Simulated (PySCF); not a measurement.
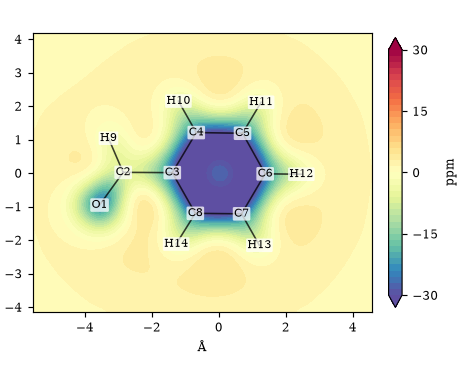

Figure. C$_{7}$H$_{6}$O, SMILES `O=Cc1ccccc1`. NICSzz (the component normal to the ring) 1.0 Å above the plane of the 6-membered ring C3/C4/C5/C6/C7/C8; GIAO shieldings; atoms are projected onto the map; negative values mean shielding.

PySCF calculation, B3LYP/def2-SVP, gas phase; geometry: GFN2-xTB. No frequency check shows the geometry to be a minimum.

Input

```python
import numpy as np
from pyscf import gto, scf, dft
from pyscf.prop import nmr
from pyscf.data import nist

def solve(mol, dm0=None, hcore=None):
    mf = (dft.UKS if mol.spin else dft.RKS)(mol, xc='b3lyp')
    mf.grids.level = 3
    mf.conv_tol, mf.max_cycle = 1e-8, 80
    if hcore is not None:
        mf.get_hcore = lambda *args: hcore
    mf.kernel(dm0)
    if not mf.converged:
        mf = mf.newton().run(mf.mo_coeff, mf.mo_occ, max_cycle=30)
    assert mf.converged, 'SCF not converged'
    return mf

mol = gto.M(atom='''
O     -2.83004    -0.39278     0.00000
C     -1.97965     0.46037     0.00000
C     -0.53238     0.21914     0.00000
C      0.36375     1.28746     0.00000
C      1.72467     1.04868     0.00000
C      2.20054    -0.25403     0.00000
C      1.31564    -1.32204     0.00000
C     -0.04521    -1.08886     0.00000
H     -2.25155     1.53574     0.00000
H     -0.01374     2.30021     0.00000
H      2.41927     1.87563     0.00000
H      3.26510    -0.43698     0.00000
H      1.69213    -2.33409     0.00000
H     -0.75506    -1.90258     0.00000
''', basis='def2-svp', charge=0, spin=0, verbose=4)
mf = solve(mol)
vxc = nmr.rks.get_vxc_giao  # smaller grid blocks
nmr.rks.get_vxc_giao = lambda *a, **k: vxc(*a, **{**k, 'max_memory': 300})
calc = nmr.RKS(mf)
calc.cphf = True
nuclei = calc.kernel()
mo1 = calc.mo10
# ring centres and points 1 angstrom above and below them
points = np.array([
    [0.8378, -0.0183, 0.0000],
    [0.8378, -0.0183, 1.0000],
    [0.8378, -0.0183, -1.0000],
]) / nist.BOHR
mol.atom_coord = lambda i, unit='Bohr': points[i]
idx = range(len(points))
sigma = (calc.dia(shielding_nuc=idx) + calc.para(mo10=mo1, shielding_nuc=idx)[0]) * nist.ALPHA**2 * 1e6
for p, t in zip(points, sigma):
    print('NICS at %8.4f %8.4f %8.4f  %8.2f ppm' % (*(p * nist.BOHR), -t.trace() / 3))
occ = mf.mo_coeff[:, mf.mo_occ > 0]
dm1 = np.array([mf.mo_coeff @ (2 * x) @ occ.T for x in mo1])
np.savez('result.npz', sigma=sigma, nuclei=nuclei, dm0=mf.make_rdm1(), dm1=dm1, e=mf.e_tot, eps=mf.mo_energy, occ=mf.mo_occ)
```

Command:

```sh
OMP_NUM_THREADS=1 python input.py
```

The run took 60 s on 1 thread of Arm Neoverse V1, with other jobs on the host, peak memory 0.99 GiB.

The script gives the values at the ring points; maps and scans were evaluated afterwards from its response orbitals, outside that time.

Q: Is the ring aromatic by this magnetic criterion?

A: It is strongly diatropic (aromatic): NICS(0) = −8.2, NICS(1) = −10.8, NICS(1)zz = −27.7 ppm.
